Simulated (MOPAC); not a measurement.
# A workflow on C2H7BFN (SMILES CBC(N)F), part 4 of 4

MOPAC 23.2.5.

## Step 7: The doublet cation: a geometry optimisation at PM6-DH2 (run 6)

Input file mol.mop:

```
PM6-DH2 GNORM=0.5 CYCLES=200 DOUBLET CHARGE=1 AUX(PRECISION=6) T=10M THREADS=1
C2H7BFN optimise

C -1.452038 1 -0.525507 1 0.627542 1
B -0.086475 1 0.152761 1 0.944367 1
C 0.812470 1 0.691994 1 -0.262109 1
N 0.874769 1 -0.180479 1 -1.432652 1
F 2.090241 1 0.919048 1 0.228856 1
H -2.260720 1 -0.006489 1 1.148102 1
H -1.419285 1 -1.550523 1 1.012337 1
H -1.682059 1 -0.565213 1 -0.439955 1
H 0.272666 1 0.330279 1 2.058843 1
H 0.416905 1 1.701956 1 -0.549275 1
H 1.212671 1 -1.112071 1 -1.211432 1
H 1.460832 1 0.194264 1 -2.174332 1
```

On the command line:

```
$ mopac mol.mop
```

mol.out:

```text
MOPAC v23.2.5
PM6-DH2 CALCULATION RESULTS

 *  PM6-DH2    - CORRECT DISPERSION AND HYDROGEN BOND TERMS USING PM6-DH2
 *  DOUBLET    - SPIN STATE DEFINED AS A DOUBLET
 *
 *
 *
 *                 CHARGE ON SYSTEM = +1
 *
 *
 *
 *  THREADS=1  - MULTI-THREADING NOT USED
 *  CYCLES=    - DO A MAXIMUM OF 200 STEPS
 *  GNORM      - EXIT WHEN GRADIENT NORM DROPS BELOW 0.500
 *  AUX        - OUTPUT AUXILIARY INFORMATION
PM6-DH2 GNORM=0.5 CYCLES=200 DOUBLET CHARGE=1 AUX(PRECISION=6) T=10M THREADS=1
 C2H7BFN optimise

   ATOM   CHEMICAL          X               Y               Z
  NUMBER   SYMBOL      (ANGSTROMS)     (ANGSTROMS)     (ANGSTROMS)

     1       C         -1.45203800  *  -0.52550700  *   0.62754200  *
     2       B         -0.08647500  *   0.15276100  *   0.94436700  *
     3       C          0.81247000  *   0.69199400  *  -0.26210900  *
     4       N          0.87476900  *  -0.18047900  *  -1.43265200  *
     5       F          2.09024100  *   0.91904800  *   0.22885600  *
     6       H         -2.26072000  *  -0.00648900  *   1.14810200  *
     7       H         -1.41928500  *  -1.55052300  *   1.01233700  *
     8       H         -1.68205900  *  -0.56521300  *  -0.43995500  *
     9       H          0.27266600  *   0.33027900  *   2.05884300  *
    10       H          0.41690500  *   1.70195600  *  -0.54927500  *
    11       H          1.21267100  *  -1.11207100  *  -1.21143200  *
    12       H          1.46083200  *   0.19426400  *  -2.17433200  *

          CARTESIAN COORDINATES

    NO.       ATOM           X           Y           Z

     1         C         -1.4520     -0.5255      0.6275
     2         B         -0.0865      0.1528      0.9444
     3         C          0.8125      0.6920     -0.2621
     4         N          0.8748     -0.1805     -1.4327
     5         F          2.0902      0.9190      0.2289
     6         H         -2.2607     -0.0065      1.1481
     7         H         -1.4193     -1.5505      1.0123
     8         H         -1.6821     -0.5652     -0.4400
     9         H          0.2727      0.3303      2.0588
    10         H          0.4169      1.7020     -0.5493
    11         H          1.2127     -1.1121     -1.2114
    12         H          1.4608      0.1943     -2.1743

           Empirical Formula: C2 H7 N B F  =    12 atoms

      MOLECULAR POINT GROUP   :   C1

 DOUBLET STATE CALCULATION

          UHF CALCULATION, NO. OF ALPHA ELECTRONS =   15
                           NO. OF BETA  ELECTRONS =   14

          Geometry optimization using EF

          DIAGONAL MATRIX USED AS START HESSIAN

 CYCLE:     1 TIME:   0.012 TIME LEFT: 10.00M  GRAD.:   111.793 HEAT:  165.8623
 CYCLE:     2 TIME:   0.004 TIME LEFT: 10.00M  GRAD.:   146.060 HEAT:  161.8479
 CYCLE:     3 TIME:   0.004 TIME LEFT: 10.00M  GRAD.:   133.825 HEAT:  159.7315
 CYCLE:     4 TIME:   0.008 TIME LEFT: 10.00M  GRAD.:    62.429 HEAT:  154.5453
 CYCLE:     5 TIME:   0.004 TIME LEFT: 10.00M  GRAD.:    43.428 HEAT:  153.4432
 CYCLE:     6 TIME:   0.008 TIME LEFT: 10.00M  GRAD.:    36.868 HEAT:  152.8116
 CYCLE:     7 TIME:   0.000 TIME LEFT: 10.00M  GRAD.:    41.178 HEAT:  152.4951
 CYCLE:     8 TIME:   0.004 TIME LEFT: 10.00M  GRAD.:    42.674 HEAT:  152.1769
 CYCLE:     9 TIME:   0.004 TIME LEFT: 10.00M  GRAD.:    17.263 HEAT:  151.4416
 CYCLE:    10 TIME:   0.004 TIME LEFT: 10.00M  GRAD.:    18.420 HEAT:  151.2522
 CYCLE:    11 TIME:   0.000 TIME LEFT: 10.00M  GRAD.:    13.135 HEAT:  151.0065
 CYCLE:    12 TIME:   0.004 TIME LEFT: 10.00M  GRAD.:     7.642 HEAT:  150.8772
 CYCLE:    13 TIME:   0.004 TIME LEFT: 10.00M  GRAD.:     8.510 HEAT:  150.7997
 CYCLE:    14 TIME:   0.000 TIME LEFT: 10.00M  GRAD.:     9.153 HEAT:  150.6957
 CYCLE:    15 TIME:   0.004 TIME LEFT: 10.00M  GRAD.:     9.824 HEAT:  150.5749
 CYCLE:    16 TIME:   0.004 TIME LEFT: 10.00M  GRAD.:     8.901 HEAT:  150.4319
 CYCLE:    17 TIME:   0.004 TIME LEFT: 10.00M  GRAD.:    15.382 HEAT:  150.0874
 CYCLE:    18 TIME:   0.004 TIME LEFT: 10.00M  GRAD.:    25.643 HEAT:  149.5340
 CYCLE:    19 TIME:   0.004 TIME LEFT: 10.00M  GRAD.:    34.761 HEAT:  148.8379
 CYCLE:    20 TIME:   0.004 TIME LEFT: 10.00M  GRAD.:    27.151 HEAT:  147.7326
 CYCLE:    21 TIME:   0.004 TIME LEFT: 10.00M  GRAD.:    40.601 HEAT:  146.9823
 CYCLE:    22 TIME:   0.004 TIME LEFT: 10.00M  GRAD.:    38.834 HEAT:  146.0203
 CYCLE:    23 TIME:   0.004 TIME LEFT: 10.00M  GRAD.:    26.180 HEAT:  144.5468
 CYCLE:    24 TIME:   0.004 TIME LEFT: 10.00M  GRAD.:    37.089 HEAT:  143.4269
 CYCLE:    25 TIME:   0.004 TIME LEFT: 10.00M  GRAD.:    28.454 HEAT:  142.3844
 CYCLE:    26 TIME:   0.004 TIME LEFT: 10.00M  GRAD.:    23.160 HEAT:  141.3383
 CYCLE:    27 TIME:   0.004 TIME LEFT: 10.00M  GRAD.:    18.427 HEAT:  140.5378
 CYCLE:    28 TIME:   0.004 TIME LEFT: 10.00M  GRAD.:    19.973 HEAT:  140.1095
 CYCLE:    29 TIME:   0.004 TIME LEFT: 10.00M  GRAD.:    13.814 HEAT:  139.7411
 CYCLE:    30 TIME:   0.004 TIME LEFT: 10.00M  GRAD.:     7.890 HEAT:  139.5493
 CYCLE:    31 TIME:   0.000 TIME LEFT: 10.00M  GRAD.:     8.441 HEAT:  139.4393
 CYCLE:    32 TIME:   0.004 TIME LEFT: 10.00M  GRAD.:     7.859 HEAT:  139.3346
 CYCLE:    33 TIME:   0.004 TIME LEFT: 10.00M  GRAD.:     6.956 HEAT:  139.2424
 CYCLE:    34 TIME:   0.000 TIME LEFT: 10.00M  GRAD.:     5.405 HEAT:  139.1597
 CYCLE:    35 TIME:   0.004 TIME LEFT: 10.00M  GRAD.:     3.943 HEAT:  139.1035
 CYCLE:    36 TIME:   0.004 TIME LEFT: 10.00M  GRAD.:     3.039 HEAT:  139.0734
 CYCLE:    37 TIME:   0.000 TIME LEFT: 10.00M  GRAD.:     2.763 HEAT:  139.0561
 CYCLE:    38 TIME:   0.004 TIME LEFT: 10.00M  GRAD.:     2.655 HEAT:  139.0394
 CYCLE:    39 TIME:   0.004 TIME LEFT: 10.00M  GRAD.:     2.436 HEAT:  139.0269
 CYCLE:    40 TIME:   0.004 TIME LEFT: 10.00M  GRAD.:     1.924 HEAT:  139.0157
 CYCLE:    41 TIME:   0.004 TIME LEFT: 10.00M  GRAD.:     1.666 HEAT:  139.0081
 CYCLE:    42 TIME:   0.000 TIME LEFT: 10.00M  GRAD.:     1.719 HEAT:  139.0020
 CYCLE:    43 TIME:   0.004 TIME LEFT: 10.00M  GRAD.:     1.392 HEAT:  138.9979
 CYCLE:    44 TIME:   0.004 TIME LEFT: 10.00M  GRAD.:     1.458 HEAT:  138.9937
 CYCLE:    45 TIME:   0.004 TIME LEFT: 10.00M  GRAD.:     1.314 HEAT:  138.9883
 CYCLE:    46 TIME:   0.000 TIME LEFT: 10.00M  GRAD.:     1.546 HEAT:  138.9815
 CYCLE:    47 TIME:   0.004 TIME LEFT: 10.00M  GRAD.:     1.506 HEAT:  138.9743
 CYCLE:    48 TIME:   0.004 TIME LEFT: 10.00M  GRAD.:     1.608 HEAT:  138.9668
 CYCLE:    49 TIME:   0.004 TIME LEFT: 10.00M  GRAD.:     1.665 HEAT:  138.9593
 CYCLE:    50 TIME:   0.000 TIME LEFT: 10.00M  GRAD.:     1.855 HEAT:  138.9493
 CYCLE:    51 TIME:   0.004 TIME LEFT: 10.00M  GRAD.:     1.903 HEAT:  138.9382
 CYCLE:    52 TIME:   0.004 TIME LEFT: 10.00M  GRAD.:     1.893 HEAT:  138.9255
 CYCLE:    53 TIME:   0.004 TIME LEFT: 10.00M  GRAD.:     1.925 HEAT:  138.9153
 CYCLE:    54 TIME:   0.000 TIME LEFT: 10.00M  GRAD.:     2.136 HEAT:  138.9057
 CYCLE:    55 TIME:   0.004 TIME LEFT: 10.00M  GRAD.:     2.402 HEAT:  138.8969
 CYCLE:    56 TIME:   0.004 TIME LEFT: 10.00M  GRAD.:     3.423 HEAT:  138.8786
 CYCLE:    57 TIME:   0.004 TIME LEFT: 10.00M  GRAD.:     3.549 HEAT:  138.8626
 CYCLE:    58 TIME:   0.008 TIME LEFT: 10.00M  GRAD.:     8.269 HEAT:  138.8109
 CYCLE:    59 TIME:   0.000 TIME LEFT: 10.00M  GRAD.:     4.703 HEAT:  138.7671
 CYCLE:    60 TIME:   0.004 TIME LEFT: 10.00M  GRAD.:     2.433 HEAT:  138.7394
 CYCLE:    61 TIME:   0.008 TIME LEFT: 10.00M  GRAD.:     5.137 HEAT:  138.7370
 CYCLE:    62 TIME:   0.004 TIME LEFT: 10.00M  GRAD.:     1.328 HEAT:  138.7212
 CYCLE:    63 TIME:   0.004 TIME LEFT: 10.00M  GRAD.:     0.911 HEAT:  138.7189
 CYCLE:    64 TIME:   0.004 TIME LEFT: 10.00M  GRAD.:     1.204 HEAT:  138.7157
 CYCLE:    65 TIME:   0.000 TIME LEFT: 10.00M  GRAD.:     0.678 HEAT:  138.7134
 CYCLE:    66 TIME:   0.004 TIME LEFT: 10.00M  GRAD.:     0.726 HEAT:  138.7110
 CYCLE:    67 TIME:   0.004 TIME LEFT: 10.00M  GRAD.:     0.406 HEAT:  138.7104

     GRADIENT =  0.40569 IS LESS THAN CUTOFF =  0.50000

 -------------------------------------------------------------------------------
 PM6-DH2 GNORM=0.5 CYCLES=200 DOUBLET CHARGE=1 AUX(PRECISION=6) T=10M THREADS=1
 C2H7BFN optimise

     GEOMETRY OPTIMISED USING EIGENVECTOR FOLLOWING (EF).
     SCF FIELD WAS ACHIEVED

                              PM6-DH2 CALCULATION

          FINAL HEAT OF FORMATION =        138.71040 KCAL/MOL =     580.36429 KJ/MOL

          COSMO AREA              =        118.24 SQUARE ANGSTROMS
          COSMO VOLUME            =        104.12 CUBIC ANGSTROMS

          GRADIENT NORM           =          0.40569          =       0.11711 PER ATOM
          IONIZATION POTENTIAL    =         15.671831 EV
          ALPHA SOMO LUMO (EV)    =        -15.672 -4.883
          BETA  SOMO LUMO (EV)    =        -16.618 -7.068
          NO. OF ALPHA ELECTRONS  =         15
          NO. OF BETA  ELECTRONS  =         14
          MOLECULAR WEIGHT        =         74.8924         POINT GROUP:  C1

          MOLECULAR DIMENSIONS (Angstroms)

            Atom       Atom       Distance
            H    11    H     6     4.94302
            H     7    H    10     3.54068
            H     9    H    12     3.46847

          SCF CALCULATIONS        =         72

          WALL-CLOCK TIME         =      0.254 SECONDS
          COMPUTATION TIME        =      0.252 SECONDS

   ATOM   CHEMICAL          X               Y               Z
  NUMBER   SYMBOL      (ANGSTROMS)     (ANGSTROMS)     (ANGSTROMS)

     1       C         -1.46887212  *  -0.47338027  *   0.53887814  *
     2       B         -0.12164249  *   0.11729004  *   0.96440406  *
     3       C          0.89252405  *   0.69085438  *  -0.26382983  *
     4       N          1.01696221  *  -0.19522103  *  -1.34530409  *
     5       F          2.11404117  *   0.92436118  *   0.27510253  *
     6       H         -2.26506719  *   0.09600436  *   1.06149635  *
     7       H         -1.55761480  *  -1.49528328  *   0.95514329  *
     8       H         -1.75145670  *  -0.51853136  *  -0.51040098  *
     9       H          0.34124907  *   0.30254381  *   2.03620073  *
    10       H          0.38886768  *   1.68265954  *  -0.49589618  *
    11       H          1.87321720  *  -0.72295466  *  -1.51481414  *
    12       H          0.23533945  *  -0.38019304  *  -1.96745057  *

                             CARTESIAN COORDINATES

   1    C       -1.468872123    -0.473380265     0.538878139
   2    B       -0.121642495     0.117290043     0.964404058
   3    C        0.892524051     0.690854378    -0.263829827
   4    N        1.016962212    -0.195221032    -1.345304089
   5    F        2.114041165     0.924361177     0.275102526
   6    H       -2.265067193     0.096004356     1.061496352
   7    H       -1.557614803    -1.495283278     0.955143293
   8    H       -1.751456699    -0.518531359    -0.510400981
   9    H        0.341249071     0.302543805     2.036200733
  10    H        0.388867676     1.682659540    -0.495896181
  11    H        1.873217195    -0.722954661    -1.514814138
  12    H        0.235339452    -0.380193038    -1.967450566

           Empirical Formula: C2 H7 N B F  =    12 atoms

      MOLECULAR POINT GROUP   :   C1

          ALPHA EIGENVALUES
 -47.09567 -38.54928 -29.87565 -29.11600 -25.17400 -23.77568 -22.97130 -21.04920
 -20.59110 -20.05979 -19.69037 -18.26330 -18.13709 -16.90869 -15.67183  -4.88295
  -4.05554  -3.55992  -2.47977  -1.26501  -0.95259  -0.82179  -0.00952   0.79171
   1.07843   1.23737   2.37701

           BETA EIGENVALUES
 -47.07846 -37.10706 -29.68077 -28.84987 -24.76680 -23.52803 -22.59102 -20.90452
 -20.49428 -19.69439 -18.85266 -18.23603 -16.90995 -16.61834  -7.06848  -4.70019
  -3.44449  -3.35841  -2.44970  -1.20336  -0.69773  -0.47311   0.31388   0.86902
   1.08326   1.25546   2.38188

              NET ATOMIC CHARGES AND DIPOLE CONTRIBUTIONS

  ATOM NO.   TYPE          CHARGE      No. of ELECS.   s-Pop       p-Pop
    1          C          -0.703846        4.7038     1.10281     3.60104
    2          B           0.452348        2.5477     1.10343     1.44422
    3          C          -0.156911        4.1569     1.17832     2.97859
    4          N          -0.060715        5.0607     1.44183     3.61889
    5          F          -0.075288        7.0753     1.97386     5.10143
    6          H           0.230448        0.7696     0.76955
    7          H           0.226638        0.7734     0.77336
    8          H           0.182394        0.8176     0.81761
    9          H           0.091797        0.9082     0.90820
   10          H           0.237221        0.7628     0.76278
   11          H           0.290730        0.7093     0.70927
   12          H           0.285184        0.7148     0.71482
 DIPOLE           X         Y         Z       TOTAL
 POINT-CHG.    -2.022    -1.531    -1.924     3.183
 HYBRID         0.197    -0.174    -1.161     1.190
 SUM           -1.825    -1.705    -3.085     3.969

          ATOMIC ORBITAL ELECTRON POPULATIONS

     Atom    s        px        py        pz
    1  C   1.10281   1.18018   1.21343   1.20742
    2  B   1.10343   0.56095   0.19128   0.69199
    3  C   1.17832   0.97645   1.05088   0.95126
    4  N   1.44183   1.22078   1.23252   1.16558
    5  F   1.97386   1.30007   1.95634   1.84502
    6  H   0.76955
    7  H   0.77336
    8  H   0.81761
    9  H   0.90820
   10  H   0.76278
   11  H   0.70927
   12  H   0.71482

                    (SZ)    =    0.500000
                    (S**2)  =    0.759465

          ATOMIC ORBITAL SPIN POPULATIONS

    Atom   Total    s     px     py     pz
         Atomic
    1  C  0.0022 -0.000  0.003  0.000 -0.000
    2  B  0.0890  0.002  0.022  0.004  0.061
    3  C  0.0520 -0.001  0.003  0.026  0.024
    4  N  0.8490  0.047  0.110  0.380  0.312
    5  F  0.0058 -0.000  0.005  0.003 -0.003
    6  H  0.0010  0.001
    7  H  0.0011  0.001
    8  H  0.0017  0.002
    9  H  0.0218  0.022
   10  H  0.0582  0.058
   11  H -0.0408 -0.041
   12  H -0.0410 -0.041

 *                    *
 * JOB ENDED NORMALLY *
 *                    *

 TOTAL JOB TIME:             0.25 SECONDS

 == MOPAC DONE ==
```

It took 0.28 s on 1 thread of Arm Neoverse N1, shared host.

Step by step:

| step | energy from the first frame kept (eV) | largest force (eV/Å) |
| --- | --- | --- |
| 0 | 0.0000 | 3.7351 |
| 3 | -0.4908 | 1.7041 |
| 6 | -0.5797 | 1.1108 |
| 9 | -0.6336 | 0.4539 |
| 12 | -0.6532 | 0.1508 |
| 15 | -0.6691 | 0.1874 |
| 18 | -0.7382 | 0.6662 |
| 21 | -0.8604 | 0.7322 |
| 24 | -1.0181 | 0.8068 |
| 27 | -1.1167 | 0.4338 |
| 30 | -1.1458 | 0.1615 |
| 33 | -1.1579 | 0.0948 |
| 36 | -1.1624 | 0.0569 |
| 39 | -1.1642 | 0.0354 |
| 42 | -1.1650 | 0.0278 |
| 45 | -1.1657 | 0.0277 |
| 48 | -1.1666 | 0.0436 |
| 51 | -1.1681 | 0.0331 |
| 54 | -1.1693 | 0.0573 |
| 57 | -1.1731 | 0.1646 |
| 60 | -1.1763 | 0.1351 |
| 63 | -1.1772 | 0.0256 |
| 66 | -1.1774 | 0.0080 |

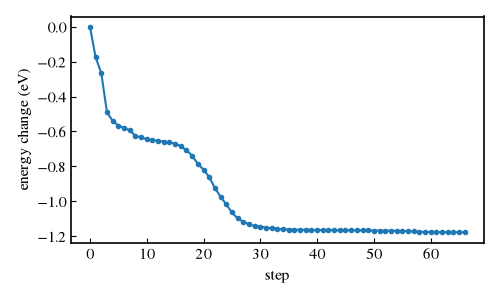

Energy along the run.

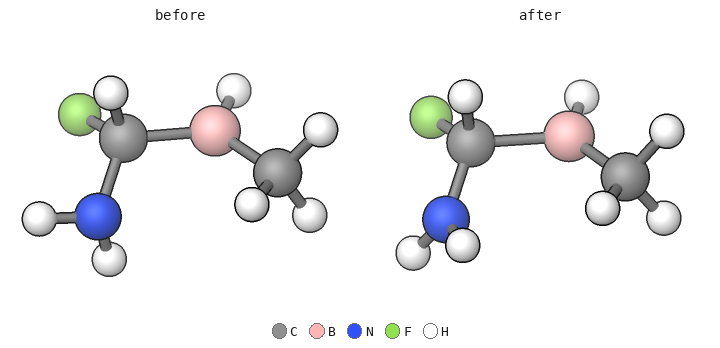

Before and after, at one scale.

After the run. Bond lengths: C1–B2 1.531 Å, B2–C3 1.693 Å, C3–N4 1.404 Å, C3–F5 1.355 Å, C1–H6 1.110 Å, C1–H7 1.107 Å, C1–H8 1.088 Å, B2–H9 1.182 Å, C3–H10 1.136 Å, N4–H11 1.020 Å, N4–H12 1.016 Å. Some angles: C1–B2–C3 117.1°, B2–C3–N4 113.5°, B2–C3–F5 108.0°, N4–C3–F5 109.6°, C1–B2–H9 131.1°, C3–B2–H9 111.7°, B2–C1–H6 107.6°, B2–C1–H7 108.8°, B2–C1–H8 120.8°, B2–C3–H10 100.3°.

## Step 8: What came out

What follows sums up all 4 parts.

| quantity | value |
| --- | --- |
| run 1, PM6-DH2: dipole moment | 0.95 D |
| run 1, PM6-DH2: HOMO energy | -10.08 eV |
| run 1, PM6-DH2: LUMO energy | -0.05 eV |
| run 1, PM6-DH2: HOMO–LUMO gap | 10.03 eV |
| run 1, PM6-DH2: heat of formation | -52.3 kcal/mol |
| run 2, PM6-DH2: lowest harmonic wavenumber | 42 cm⁻¹ |
| run 2, PM6-DH2: highest harmonic wavenumber | 2910 cm⁻¹ |
| run 2, PM6-DH2: zero-point energy | 231.7 kJ/mol |
| run 3, PM6-DH2: total energy | -38.44942 Eh |
| run 3, PM6-DH2: dispersion energy | -2.42 kJ/mol |
| run 4, INDO/S(20 orbitals): dipole moment | 0.94 D |
| run 4, INDO/S(20 orbitals): HOMO energy | -10.63 eV |
| run 4, INDO/S(20 orbitals): LUMO energy | 0.30 eV |
| run 4, INDO/S(20 orbitals): HOMO–LUMO gap | 10.93 eV |
| run 4, INDO/S(20 orbitals): lowest excitation energy within this active space | 6.22 eV |
| doublet cation, run 5: total energy | -38.10171 Eh |
| doublet cation, run 5: HOMO energy (over α and β) | -15.91 eV |
| doublet cation, run 5: LUMO energy (over α and β) | -8.88 eV |
| doublet cation, run 5: dispersion energy | -2.42 kJ/mol |
| doublet cation, run 5: heat of formation | 165.9 kcal/mol |
| doublet cation, run 5: ⟨S²⟩ | 0.762 |
| doublet cation, run 6: HOMO energy (over α and β) | -15.67 eV |
| doublet cation, run 6: LUMO energy (over α and β) | -7.07 eV |
| doublet cation, run 6: heat of formation | 138.7 kcal/mol |
| doublet cation, run 6: ⟨S²⟩ | 0.759 |
| vertical ionisation energy (to the doublet cation) | 9.462 eV |
| adiabatic ionisation energy (to the doublet cation, no zero-point term) | 8.284 eV |

What this shows: Removing an electron at fixed nuclei costs 9.46 eV (913 kJ/mol). The adiabatic ionisation energy (to the doublet cation, no zero-point term) is 8.28 eV (191 kcal/mol). The optimisation (run 1, PM6-DH2) took 23 steps and changed the energy by -0.345 eV. All 30 modes (run 2, PM6-DH2) are real, so the shape is a minimum at this level. The brightest of the 11 transitions from the ground state lies at 10.16 eV (122 nm, f = 0.091); the lowest, at 6.22 eV, has f = 0.001. The optimisation (doublet cation, run 6) took 66 steps and changed the energy by -1.177 eV.
